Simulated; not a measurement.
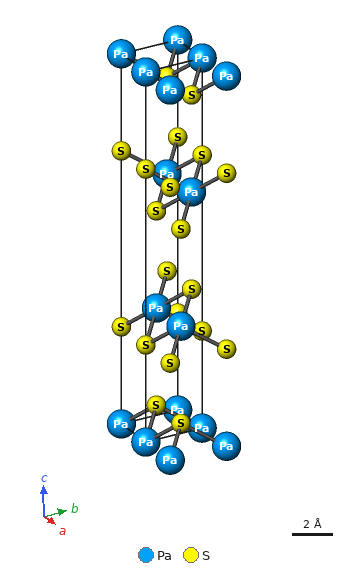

Crystalline PaS2 (built on the CdCl2 type) (coarse preliminary run), before the relaxation. A ball-and-stick model of the conventional cell (3 times the calculation's cell), repeated 2 × 1 × 1 with one cell outlined, seen slightly off an axis. Lengths and directions refer to the drawn axes.

Case: volume 32.423 Å^3/atom.

Theory: DFT PBE+U, scalar-relativistic, plane waves, PAW.

Input
```yaml
crystal:
  lattice:
    - [2.0932930995, 1.2085672187, 6.4079858739]
    - [-2.0933022625, 1.2085686247, 6.4079886361]
    - [-3.3638e-06, -2.4171286111, 6.4079858739]
  atoms:
    - { symbol: Pa, position: [0.0, 0.0, 0.0], spin: 1.02 }
    - { symbol: S, position: [0.2623927106, 0.2623937185, 0.2623927106] }
    - { symbol: S, position: [0.7376072894, 0.7376062815, 0.7376072894] }
basis:
  ecutwfc: 420
  ecutrho_ratio: 4
kpoints:
  mp_grid: { grid: [6, 6, 6] }
hamiltonian:
  xc: pbe
  hubbard:
    sites:
      - { species: Pa, l: f, u_eff: 3.0, starting_ns: start.occupation_matrices }
    ns_hold: { iters: 6 }
scf:
  occupations: { method: gaussian, width: 0.05 }
  lower_state_search: "off"
output:
  forces: true
  stress: true
  eigenvalues: true
  populations: true
magnetization:
  spin_polarized: true
relax:
  f_tol: 0.01
  max_steps: 40
  cell: { stress_tol: 0.1, fix: [volume] }
```

> What does the optimiser find from here?

After 3 accepted moves (5 points after the start) the energy has fallen by 0.4 meV per atom. Largest force component: 0.031 eV/Å at the start, 0.0095 eV/Å at the end. The pressure goes from −0.08 to −0.03 GPa. The line search rejected the trial step at point 3 of the run. At 1 point the geometry stayed and the basis and grid were re-selected for the new cell (energy shift of less than 0.05 meV per atom at most each time). The largest moves relative to the cell, 0.005 Å, are those of S2 and S3. S3 goes along +c. Pa stays in place. The drawn cell changes at constant volume: a = b 4.187 → 4.173 Å (−0.3 %), c 19.224 → 19.348 Å (+0.6 %). The space group stays R-3m (No. 166). The run took roughly 2.7 core-minutes on a shared host.

Step by step:

```
step  E − E(0), meV/atom  largest force component, eV/Å  pressure, GPa                      note
   0                0.00                         0.0311          -0.08                          
   1               -0.14                         0.0696          -0.28                          
   2               -0.36                         0.0095          -0.03                          
   3               -0.30                         0.0095          -0.03                  rejected
   4               -0.36                         0.0095          -0.03                          
   5               -0.35                         0.0095          -0.03  same geometry, new basis
```

The structure at the end:

```
Pa S
1.0
     2.08655    1.20468    6.44945
    -2.08656    1.20468    6.44945
     0.00000   -2.40935    6.44945
Pa S
1 2
Cartesian
  0.0000 0.0000 0.0000
  0.0000 0.0000 5.0714
  0.0000 0.0000 14.2769
```
